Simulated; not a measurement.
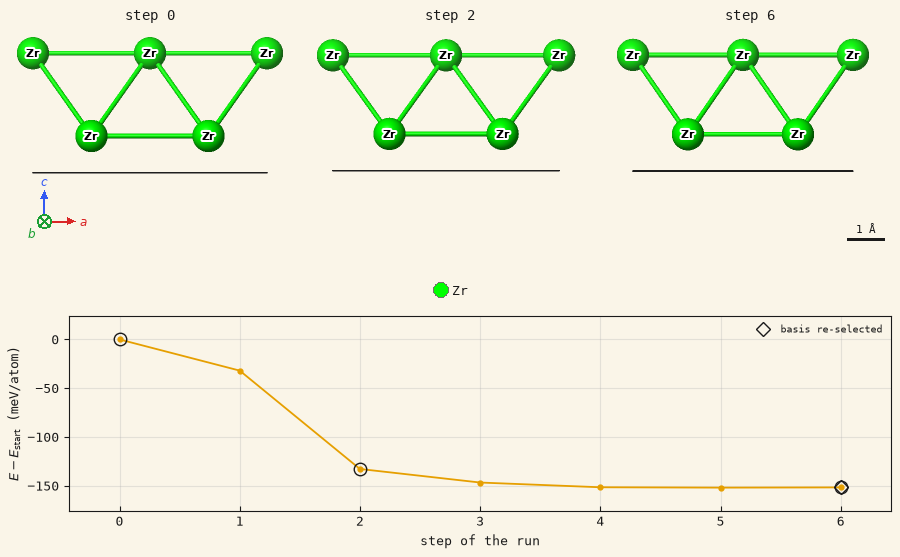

Frames of a relaxation of a free-standing layer of Zr (a generated structure, set up in P4/nmm) (coarse preliminary run), marked on the history of the run. A ball-and-stick model of the 2 × 2 repeat of the cell, outlined in the plane, without the vacuum, seen along the b axis.

All numbers below come from DFT PBE, scalar-relativistic, plane waves, PAW.

Input file:
```yaml
crystal:
  lattice:
    - [3.189052, 0.0, 0.0]
    - [0.0, 3.189052, 0.0]
    - [0.0, 0.0, 17.0]
  atoms:
    - { symbol: Zr, position: [0.5, 0.0, 0.43367647] }
    - { symbol: Zr, position: [0.0, 0.5, 0.56632353] }
  periodic: [true, true, false]
basis:
  ecutwfc: 420
kpoints:
  mp_grid: { grid: [6, 6, 1] }
hamiltonian:
  xc: pbe
scf:
  occupations: { method: gaussian, width: 0.1 }
  lower_state_search: "off"
output:
  forces: true
  stress: true
  eigenvalues: true
relax:
  adjacent_minimum: "off"
  f_tol: 0.04
  max_steps: 70
  cell: { stress_2d_tol: 0.16 }
```

Launched with:
```bash
dft run input.yaml --threads 1 --pin off --max-ram 2048MiB --backend cpu --events-out ev --progress --plain --runs-dir out
```

### What happens along the run?

The energy falls by 152 meV per atom in 5 accepted moves (6 points after the start). The largest force component goes from 1.2 to 0.0044 eV/Å. At 1 point the geometry stayed and the basis and grid were re-selected for the new cell (energy shift of 0.2 meV per atom at most each time). The largest moves relative to the cell and the layer's centre, 0.045 Å, are those of Zr1 and Zr2. Zr1 goes along the normal (+c). In the plane the drawn cell goes a 6.378 → 5.995 Å (−6.0 %), b 6.378 → 5.995 Å (−6.0 %). Near-neighbour distances that change, for instance: Zr1–Zr1 3.189 → 2.997 Å, Zr1–Zr2 3.189 → 3.029 Å. The program noted that it reset the height of the cell. Energy changes below include the shifts from bases selected anew. From step 0 to 2: Zr atoms move most (0.06 Å), energy −133 meV per atom. From step 2 to 6: energy −18.9 meV per atom.

Timing: the PBE cell relaxation behind this (2 atoms in its input) needed 19 s of wall time on one thread of Intel Xeon 6975P-C (Granite Rapids), with a peak memory of 0.49 GiB. The host was shared, and the program was a development build.
